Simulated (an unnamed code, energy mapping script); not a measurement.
# ScNiO2 in the infinite layer structure: J from the energies of magnetic orders

How strongly do the moments of ScNiO2 in the infinite layer structure couple under LDA+U (6.6 eV)? The plan is to run several orders and fit a Heisenberg model.

Program: the unnamed code. Level of theory: LDA with U = 6.6 eV on Ni d, ortho-atomic projectors; plane waves, U on orthogonalised atomic orbitals unless named otherwise, collinear spin, no spin–orbit coupling. Results are calculated unless marked as measured.

### 1. The structure

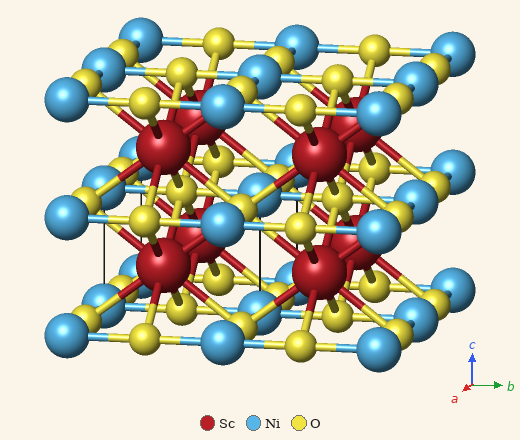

The starting structure, seen slightly off an axis (scandium red, nickel blue, oxygen yellow). 2×2×2 cells are drawn. Some periodic images of atoms are drawn too.

This cell was built for the study (infinite layer prototype, lattice guessed from radii), not taken from an experiment; the compound need not form in this structure.

The cell was relaxed beforehand in the unnamed code under PBE with U = 6.9 eV on Ni d, ortho-atomic projectors, from parallel moments.

A Hubbard U penalises fractional filling of the shell. It raises the cost of virtual hops to the neighbours, so couplings that rest on such hops usually weaken.

### 2. Probe run

One run in the crystal's own cell, under PBEsol with U = 6.6 eV on Ni d, ortho-atomic projectors, shows which elements keep a moment. Transition or f elements with 0.3 μB or more enter the spin model; moments induced on other atoms do not.

Input file input.yaml:

```yaml
crystal:
  lattice:
    - [3.839275391, 0.0, 0.0]
    - [0.0, 3.839275391, 0.0]
    - [0.0, 0.0, 2.879058698]
  atoms:
    - { symbol: Sc, position: [0.5, 0.5, 0.5] }
    - { symbol: Ni, position: [0.0, 0.0, 0.0], spin: 2.0 }
    - { symbol: O, position: [0.5, 0.0, 0.0] }
    - { symbol: O, position: [0.0, 0.5, 0.0] }
magnetization:
  spin_polarized: true
kpoints:
  mp_grid: { grid: [7, 7, 9] }
hamiltonian:
  xc: pbesol
  hubbard:
    sites: [{ species: Ni, l: d, u_eff: 6.6 }]
    projectors: ortho-atomic
scf:
  occupations: { method: fermi_dirac, width: 0.05 }
output:
  eigenvalues: true
```

Command:

```console
dft run input.yaml --threads 4 --pin off --max-ram 8192MiB --backend cpu --events-out ev --progress --plain --runs-dir out
```

Numbers of over 12 decimals in the logs are rounded to 6 here.

What it wrote:

```text
Engine: dft, aarch64-unknown-linux-gnu
Pseudopotentials: kind: paw
Pseudopotential: Sc, paw, valence charge 11, recommended cutoff 420 eV (normal), Sc.paw
Pseudopotential: Ni, paw, valence charge 18, recommended cutoff 420 eV (normal), Ni.paw
Pseudopotential: O, paw, valence charge 6, recommended cutoff 420 eV (normal), O.paw
Functional definition: PBEsol
  exchange = pbesol_x
  correlation = pbesol_c
Crystal: 4 atoms, lattice volume = 42.437 Å³
Basis set: ecut = 420 eV, 833 PW (Γ)
Bands: 26, of which v1, the nominal top of the filled ones, is band 21 counted from 1 (20 counted from 0)
Symmetry: 16 space group operations
Space group: P4/mmm (ITA 123), of the structure as read, at distance tolerance 3.5e-5 Å
Magnetic group: BNS 123.339 (UNI 999), of the structure as read, at distance tolerance 3.5e-5 Å
k-points: 50 of 441
Non-local potential: Sc, projectors of the file, l = 0: 3, l = 1: 2, l = 2: 3, l = 3: 1
Non-local potential: Ni, projectors of the file, l = 0: 3, l = 1: 2, l = 2: 3, l = 3: 1
Non-local potential: O, projectors of the file, l = 0: 2, l = 1: 2, l = 2: 1
PAW form: soft (Blöchl's): semilocal exchange-correlation on the pseudo side does not see the compensation charge
PAW frozen core: Sc, regenerated for the run's functional, and the local potential with it (the file was generated under x = pbe(κ = 0.804, μ = 0.219515), c = pbe(β = 0.066725))
PAW frozen core: Ni, regenerated for the run's functional, and the local potential with it (the file was generated under x = pbe(κ = 0.804, μ = 0.219515), c = pbe(β = 0.066725))
PAW frozen core: O, regenerated for the run's functional, and the local potential with it (the file was generated under x = pbe(κ = 0.804, μ = 0.219515), c = pbe(β = 0.066725))
PAW one-centre angular grid: Sc, 590 points (default); XC on 64 Gauss nodes
PAW one-centre angular grid: Ni, 590 points (default); XC on 64 Gauss nodes
PAW one-centre angular grid: O, 110 points (default); XC on 64 Gauss nodes
Initial density: superposition of atomic densities (chi_scale 0.1, normalization cell, long waves kept (reshape's long-wave potential 0.00 eV rms))
Starting moments: Σ|m| = 2 μB on 1 of 4 sites
Initial wavefunctions: pseudopotential atomic-orbital guess
Functional: x = pbesol(κ = 0.804, μ = 0.123457), c = pbesol(β = 0.046)
SCF iter   1: F=—  HF=-9040.982826 eV  |F-HF|=—  |Δ(HF+E_count)|=         —  Δρ=2.57e-1 (↑5.83e-2 ↓2.57e-1)  dr2=2.82e1  dr2_m=5.12e0  M=0.363 μB ∫|m|=0.445 μB  β_m=0.30  ethr=3.10e-3  ⟨swp⟩=4.6  Hψ=8948  notcnv=0
preconditioner: auto → Kerker (q_TF=auto, 2.713 Å⁻¹)  [metal: Δε(μ)=0.033 eV  Ē_g=13.947 eV  σ=0.050 eV  W_gap=0.16  n_scr=10 (ndim 8)  ℏωp=31.7 eV  f_vac=0.000  D(μ)=0.57/eV (n_scr^D=0)]
[...]
spin-set hold released at iteration 15 (site moments' squared step at or under half its running peak, from the soft ceiling on): the magnetisation degrees of freedom join the quasi-Newton model from the next iteration; the mixer history was flushed
[...]
SCF 1 converged in 22 iterations: F = -9038.747187 eV  dr2 = 2.10e-9
[...]
Symmetry: 1 space group operations
k-points: 221 of 441 (time reversal used)
[...]
spin=Collinear: Kerker preconditioning applied to the charge; magnetization (m = ρ↑ − ρ↓) channel mixes plain (no charge-response kernel on spin).
[...]
SCF 2 converged in 15 iterations: F = -9038.747187 eV  dr2 = 2.51e-9
an SCF from ferromagnetic starting moments (0.00, 2.00, 0.00, 0.00 Bohr magnetons, atom by atom) closed no lower than the state that the run had reached (-0.00 meV in free energy), which stands; the SCF set out from the atoms and, under a Hubbard term, can stand on another filling of the shells than the run's state, so that by this SCF it is not known whether that order lies lower
SCF converged after 22 iterations
Magnetization: 0.7627 μB (20.8814 up, 20.1186 down)
Absolute magnetization: 0.8999 μB (∫|ρ↑−ρ↓|, with the PAW one-centre terms)
Spin contamination: 0.0526 ħ² per cell (⟨S²⟩ above its minimum at these occupations)
Per-site moments (μB) at R_I (Å): [(-0.00220366, 0.989764), (0.771133, 0.791851), (-0.017230, 0.791851), (-0.017230, 0.791851)]
Free energy (F): -9038.747187 eV
Harris-Foulkes:  -9038.747187 eV  (|F-HF|=1.74e-9)
Internal energy: -9038.740949 eV  (E = F + TS)
E sigma→0 (E₀):  -9038.744068 eV
Entropy (-TS):   -0.006239 eV (-1.560 meV/atom)
Fermi energy:    13.392906 eV
--- Per-component energies (eV) ---
  E_band       = -468.350138
  E_kinetic    = 892.583664
  E_local      = -5478.612941  (includes V_loc(G=0)·N_el)
  E_nonlocal   = 827.325173
  E_hartree    = 2231.780272
  E_xc         = -333.146888
  E_vxc        = -424.464224  (∫ρ·V_xc dr)
  E_hubbard    = 1.613928  (on-site DFT+U / exact-exchange correction)
  E_vhub       = -25.712265  (the Hubbard potential's part of the band-sum identity)
  E_paw        = -2838.542675  (= ΣΔE_a)
  E_vpaw       = -723.037524  (= ΣTr[D̂ρ^β])
  E_aug_tail   = 0.005279  (compensation charges beyond the density's cutoff)
  E_ewald      = -4342.143650
  E_core_change = 0.396890  (= ΣΔE_core)
  E_smearing   = -0.006239  (= −TS)
  E_closure    = -0.000000  (closes the sum)
  Σ components = -9038.747187   (vs F -9038.747187, Δ=0.00e0)
--- Band table (eV; the first three rows and the last of 100) ---
  k-point 0 ↑: bands = [... 17 lower, 10.0488, 10.1168, 10.1168, 10.8128, 12.4219, 15.0606, 15.2796, 15.2855, ... 1 higher]
  k-point 1 ↑: bands = [... 17 lower, 10.0843, 10.1117, 10.1117, 10.3730, 12.8369, 15.0748, 15.6159, 15.6419, ... 1 higher]
  k-point 2 ↑: bands = [... 17 lower, 10.0025, 10.0611, 10.0611, 10.3659, 13.9253, 15.1118, 16.3264, 16.3937, ... 1 higher]
  k-point 49 ↓: bands = [... 17 lower, 11.4430, 11.6174, 12.3183, 13.4484, 14.9300, 15.0213, 15.6134, 16.2381, ... 1 higher]
Occupation matrices written to <dir>
```

Run time: 30 s. Hardware: 4 threads of Arm Neoverse V1, shared host; peak memory 0.81 GiB; 1.9 min of CPU time.

Spin moment in the sphere by atom:

| atom | spin moment in the sphere (μB) |
| --- | --- |
| Sc1 | -0.002 |
| Ni2 | 0.771 |
| O3 | -0.017 |
| O4 | -0.017 |

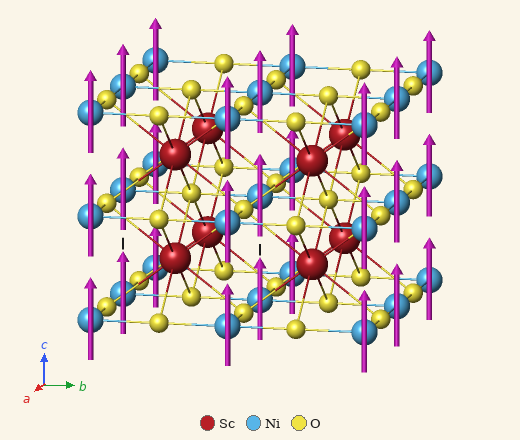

Spin moment in the sphere as arrows, the longest 0.771 μB. Up and down stand for the sign. Arrows give size and sign along the axis of quantisation, drawn up and down the page. 2×2×2 cells are drawn. Some periodic images of atoms are drawn too.

The run ends ferromagnetic; Ni carries the moments.

### 3. A run to fix the orbital filling

A corrected shell can settle in several orbital fillings. One parallel run, with an occupation width a fifth wider than the orders use, therefore is to supply the occupation matrices. All orders start from them.

Edit input.yaml of step 2 so:

```diff
@@ -13,5 +13,5 @@
 kpoints:
-  mp_grid: { grid: [7, 7, 9] }
+  mp_grid: { grid: [9, 9, 12] }
 hamiltonian:
-  xc: pbesol
+  xc: lda
   hubbard:
@@ -20,3 +20,3 @@
 scf:
-  occupations: { method: fermi_dirac, width: 0.05 }
+  occupations: { method: fermi_dirac, width: 0.048 }
 output:
```

What it wrote:

```text
[...]
Crystal: 4 atoms, lattice volume = 42.437 Å³
Basis set: ecut = 420 eV, 833 PW (Γ)
Bands: 26, of which v1, the nominal top of the filled ones, is band 21 counted from 1 (20 counted from 0)
Symmetry: 16 space group operations
[...]
k-points: 105 of 972
[...]
Starting moments: Σ|m| = 2 μB on 1 of 4 sites
[...]
SCF iter   1: F=—  HF=-8976.136221 eV  |F-HF|=—  |Δ(HF+E_count)|=         —  Δρ=2.58e-1 (↑5.77e-2 ↓2.58e-1)  dr2=2.85e1  dr2_m=5.21e0  M=0.359 μB ∫|m|=0.446 μB  β_m=0.30  ethr=3.10e-3  ⟨swp⟩=4.7  Hψ=18810  notcnv=0
[...]
SCF iter   6: F=—  HF=-8973.560477 eV  |F-HF|=—  |Δ(HF+E_count)|=   1.41e-1  Δρ=6.34e-3 (↑6.34e-3 ↓4.30e-3)  dr2=2.31e-2  dr2_m=3.52e-3  M=0.775 μB ∫|m|=0.952 μB  β_m=0.30  ethr=1.61e-4  ⟨swp⟩=2.2  Hψ=7057  notcnv=0  defer=159
[...]
spin-set hold released at iteration 6 (site moments contracting): the magnetisation degrees of freedom join the quasi-Newton model from the next iteration; the mixer history was flushed
SCF iter   7: F=—  HF=-8973.637860 eV  |F-HF|=—  |Δ(HF+E_count)|=   7.74e-2  Δρ=6.28e-3 (↑6.28e-3 ↓4.15e-3)  dr2=2.04e-2  dr2_m=4.13e-3  M=0.769 μB ∫|m|=0.934 μB  β_m=0.65  ethr=5.64e-5  ⟨swp⟩=1.8  Hψ=6606  notcnv=0  defer=158
[...]
SCF iter  16: F=-8973.735790 eV  HF=-8973.735790 eV  |F-HF|=7.82e-11  |Δ(HF+E_count)|=  5.73e-10  Δρ=4.77e-7 (↑4.77e-7 ↓3.82e-7)  dr2=1.64e-10  dr2_m=3.83e-11  M=0.771 μB ∫|m|=0.884 μB  ethr=3.19e-11  ⟨swp⟩=1.3  Hψ=14049  notcnv=0
SCF 1 converged in 16 iterations: F = -8973.735790 eV  dr2 = 1.64e-10
[...]
Symmetry: 1 space group operations
k-points: 487 of 972 (time reversal used)
[...]
SCF 2 converged in 14 iterations: F = -8973.735790 eV  dr2 = 4.96e-9
[...]
SCF converged after 16 iterations
an eigenvalue changed by more than its tolerance at an iteration that met the thresholds in force, so the SCF went on 1 time: the last check found none over its tolerance
Magnetization: 0.7706 μB (20.8853 up, 20.1147 down)
Absolute magnetization: 0.8827 μB (∫|ρ↑−ρ↓|, with the PAW one-centre terms)
[...]
Per-site moments (μB) at R_I (Å): [(-0.00605302, 0.989764), (0.766481, 0.791851), (-0.00838236, 0.791851), (-0.00838236, 0.791851)]
Free energy (F): -8973.735790 eV
[...]
Internal energy: -8973.728809 eV  (E = F + TS)
E sigma→0 (E₀):  -8973.732300 eV
Entropy (-TS):   -0.006981 eV (-1.745 meV/atom)
Fermi energy:    13.089413 eV
[...]
--- Band table (eV; the first three rows and the last of 210) ---
  k-point 0 ↑: bands = [... 17 lower, 9.8057, 9.8591, 9.8591, 10.5680, 12.1311, 14.7424, 14.9787, 15.1000, ... 1 higher]
  k-point 1 ↑: bands = [... 17 lower, 9.8174, 9.8582, 9.8582, 10.3056, 12.3695, 14.7502, 15.1954, 15.2884, ... 1 higher]
  k-point 2 ↑: bands = [... 17 lower, 9.8315, 9.8315, 9.8802, 9.9583, 13.0231, 14.7718, 15.6786, 15.7729, ... 1 higher]
  k-point 104 ↓: bands = [... 17 lower, 11.3121, 11.3990, 12.3852, 12.6535, 14.5541, 14.6312, 15.1764, 15.9720, ... 1 higher]
Occupation matrices written to <dir>
```

It took 57 s on 4 threads; peak memory 1.3 GiB.

Numbers from this step:

| Property | Result |
| --- | --- |
| final state | ferromagnetic |
| electrons in the corrected shells | 8.782 e |
| largest moment | 0.766 μB |

### 4. Parallel start in cell A (8 atoms)

Each cell gets its own parallel run on the same mesh, so that most of the mesh error cancels in the differences.

Input file input.yaml:

```yaml
crystal:
  lattice:
    - [3.839275391, 0.0, 0.0]
    - [0.0, 3.839275391, 0.0]
    - [0.0, 0.0, 5.758117396]
  atoms:
    - { symbol: Sc, position: [0.5, 0.5, 0.25] }
    - { symbol: Sc, position: [0.5, 0.5, 0.75] }
    - { symbol: Ni, position: [0.0, 0.0, 0.0], spin: 2.0 }
    - { symbol: Ni, position: [0.0, 0.0, 0.5], spin: 2.0 }
    - { symbol: O, position: [0.5, 0.0, 0.0] }
    - { symbol: O, position: [0.5, 0.0, 0.5] }
    - { symbol: O, position: [0.0, 0.5, 0.0] }
    - { symbol: O, position: [0.0, 0.5, 0.5] }
magnetization:
  spin_polarized: true
kpoints:
  mp_grid: { grid: [9, 9, 6] }
hamiltonian:
  xc: lda
  hubbard:
    sites:
      - { species: Ni, l: d, u_eff: 6.6 }
      - { site: 2, l: d, u_eff: 6.6, starting_ns: [{ spin: up, occupation_matrix: ni2_major }, { spin: down, occupation_matrix: ni2_minor }] }
      - { site: 3, l: d, u_eff: 6.6, starting_ns: [{ spin: up, occupation_matrix: ni2_major }, { spin: down, occupation_matrix: ni2_minor }] }
    projectors: ortho-atomic
    occupation_matrices:
      ni2_major:
        matrix:
          - [0.932, 0.0, 0.0, 0.0, 0.0]
          - [0.0, 0.981, 0.0, 0.0, 0.0]
          - [0.0, 0.0, 0.981, 0.0, 0.0]
          - [0.0, 0.0, 0.0, 0.899, 0.0]
          - [0.0, 0.0, 0.0, 0.0, 0.985]
      ni2_minor:
        matrix:
          - [0.91, 0.0, 0.0, 0.0, 0.0]
          - [0.0, 0.975, 0.0, 0.0, 0.0]
          - [0.0, 0.0, 0.975, 0.0, 0.0]
          - [0.0, 0.0, 0.0, 0.164, 0.0]
          - [0.0, 0.0, 0.0, 0.0, 0.98]
scf:
  occupations: { method: fermi_dirac, width: 0.04 }
output:
  eigenvalues: true
  write_density: true
  write_potential: true
  elf: true
  volumetric_format: npy
```

What it wrote:

```text
[...]
Crystal: 8 atoms, lattice volume = 84.875 Å³
Basis set: ecut = 420 eV, 1691 PW (Γ)
Bands: 52, of which v1, the nominal top of the filled ones, is band 41 counted from 1 (40 counted from 0)
Symmetry: 32 space group operations
[...]
k-points: 60 of 486
[...]
Starting moments: Σ|m| = 4 μB on 2 of 8 sites
[...]
SCF iter   1: F=—  HF=-17954.674375 eV  |F-HF|=—  |Δ(HF+E_count)|=         —  Δρ=2.16e-1 (↑5.13e-2 ↓2.16e-1)  dr2=4.03e1  dr2_m=6.77e0  M=1.437 μB ∫|m|=1.470 μB  β_m=0.30  ethr=3.10e-3  ⟨swp⟩=5.8  Hψ=19540  notcnv=0
[...]
SCF iter  15: F=-17947.469423 eV  HF=-17947.469423 eV  |F-HF|=1.24e-9  |Δ(HF+E_count)|=   2.11e-8  Δρ=1.00e-6 (↑1.00e-6 ↓6.56e-7)  dr2=1.63e-9  dr2_m=3.16e-10  M=1.544 μB ∫|m|=1.769 μB  ethr=1.22e-10  ⟨swp⟩=7.9  Hψ=16714  notcnv=0
SCF 1 converged in 15 iterations: F = -17947.469423 eV  dr2 = 1.63e-9
[...]
SCF converged after 15 iterations
Magnetization: 1.5445 μB (41.7722 up, 40.2278 down)
Absolute magnetization: 1.7668 μB (∫|ρ↑−ρ↓|, with the PAW one-centre terms)
[...]
Per-site moments (μB) at R_I (Å): [(-0.00590248, 0.989764), (-0.00590248, 0.989764), (0.767308, 0.791851), (0.767308, 0.791851), (-0.00811216, 0.791851), (-0.00811216, 0.791851), (-0.00811216, 0.791851), (-0.00811216, 0.791851)]
Free energy (F): -17947.469423 eV
[...]
Internal energy: -17947.459486 eV  (E = F + TS)
E sigma→0 (E₀):  -17947.464455 eV
Entropy (-TS):   -0.009937 eV (-1.242 meV/atom)
Fermi energy:    13.090649 eV
[...]
--- Specified on-site occupations, and those of the state reported ---
  electrons in the specified blocks: 17.5640 specified, 17.5649 found
  site 2 (l=d) ↓: largest change of an orbital's occupation 0.0004; electrons 4.0040 specified, 4.0040 found; spectral distance 0.0006
[...]
site 2 (l=d) ↑: largest change of an orbital's occupation 0.0003; electrons 4.7780 specified, 4.7785 found; spectral distance 0.0003
[...]
--- Band table (eV; the first three rows and the last of 120) ---
  k-point 0 ↑: bands = [... 37 lower, 9.8287, 9.8594, 9.8594, 10.5682, 10.8881, 12.1294, 14.7411, 14.8666, ... 7 higher]
  k-point 1 ↑: bands = [... 37 lower, 9.8275, 9.8587, 9.8587, 10.3057, 10.7949, 12.3678, 14.7489, 14.8575, ... 7 higher]
  k-point 2 ↑: bands = [... 37 lower, 9.8321, 9.8321, 9.8793, 9.9595, 10.5484, 13.0213, 14.7705, 14.8331, ... 7 higher]
  k-point 59 ↓: bands = [... 37 lower, 11.5688, 11.5815, 11.5815, 14.7580, 14.7580, 14.7879, 14.7879, 15.2879, ... 7 higher]
Occupation matrices written to <dir>
```

Elapsed: 13 s, on 4 threads; peak memory 0.75 GiB.

Spin moment in the sphere by atom:

| atom | spin moment in the sphere (μB) |
| --- | --- |
| Sc1 | -0.006 |
| Sc2 | -0.006 |
| Ni3 | 0.767 |
| Ni4 | 0.767 |
| O5 | -0.008 |
| O6 | -0.008 |
| O7 | -0.008 |
| O8 | -0.008 |

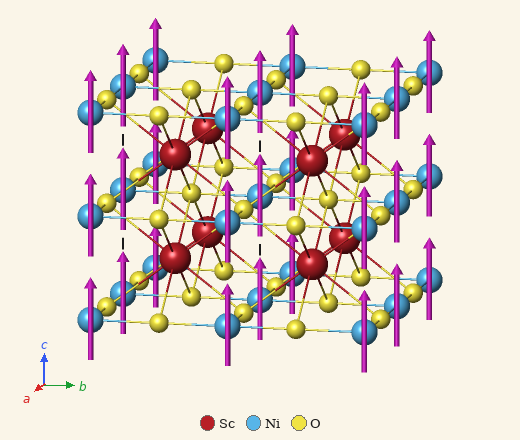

Spin moment in the sphere as arrows, the longest 0.767 μB. Up and down stand for the sign. Arrows give size and sign along the axis of quantisation, drawn up and down the page. 2×2×1 cells are drawn. Some periodic images of atoms are drawn too.

The run ends ferromagnetic.

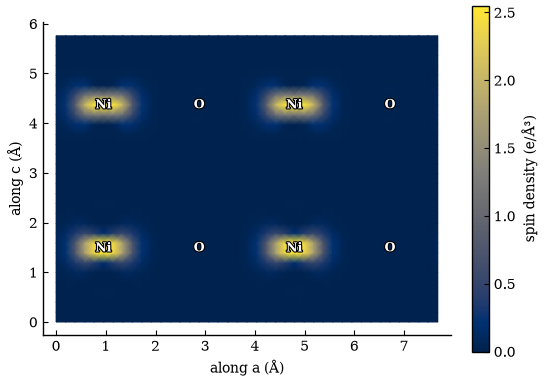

Spin density in the ac plane at fractional y = 0.000, with atoms of Ni and O within 0.2 Å of it. The map starts off the cell's origin, so that atoms lie inside it.

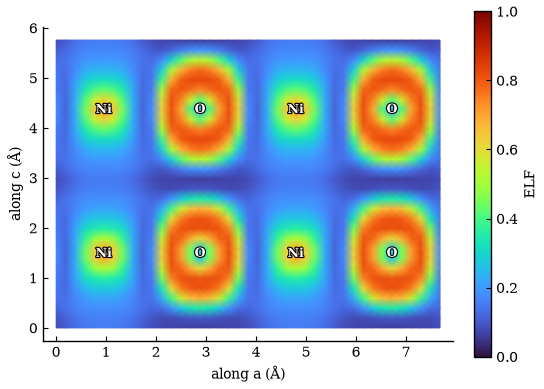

ELF in the ac plane at fractional y = 0.000, with atoms of Ni and O within 0.2 Å of it. It is the smooth field of the valence electrons, not physical close to the nuclei. The map starts off the cell's origin, so that atoms lie inside it.

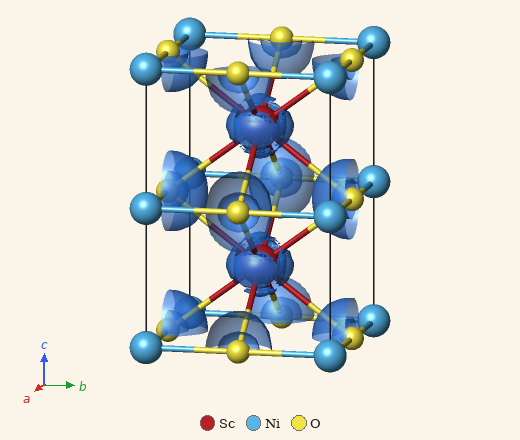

Surface of ELF = 0.75.

(Part 1 of 3 ends here.)

[Logs and program files are shortened in this print: banners, set-up blocks, solver, clock and traceback lines can be left out without a mark of their own.]

[Logs are printed without paths, hosts, clocks, repeated set-up lines and the standing remarks that a program may print on its own settings, such as how far it seeks lower states.]

[Hosts, paths, dates, database ids (printed as entryN), source tags and the programs' standing remarks are cut or masked in the printed files.]

[Where a cell is said to come from a database of computed structures, the database is the Materials Project.]
